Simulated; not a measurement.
# Electron bands of 2H-VSSe 3 layers, 2H (AA') by spin

2H-VSSe 3 layers, 2H (AA'); a = 3.264 Å in the plane. Computed with PBE+U (a plane-wave cutoff of 420 eV and 18 × 18 × 1 k-points). The cell of 9 atoms carries a moment of 3.00 μB. Zero is the Fermi level, the same for both spins.

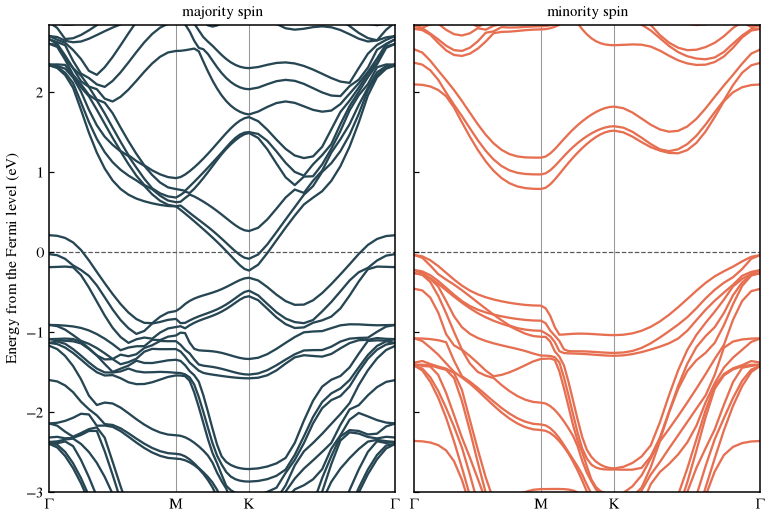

Three majority bands cross the Fermi level. The minority spin has a gap of 0.83 eV at the Fermi level on these lines, from −0.04 to 0.78 eV. So on these lines only one spin has states at the Fermi level, the mark of a half-metal. The bands are those of this one magnetic state; whether another order of the moments lies lower isn't tested here. The run leaves out spin–orbit coupling, which splits some of these bands by up to a few tenths of an eV.

The run (SCF, bands and DOS, PBE+U-D3(BJ), spin-polarised, VSeS, 9 atoms, k-mesh 18×18×1, cutoff 420 eV) took 5.1 min on 4 threads of Intel Xeon Platinum 8488C (Sapphire Rapids), shared host.
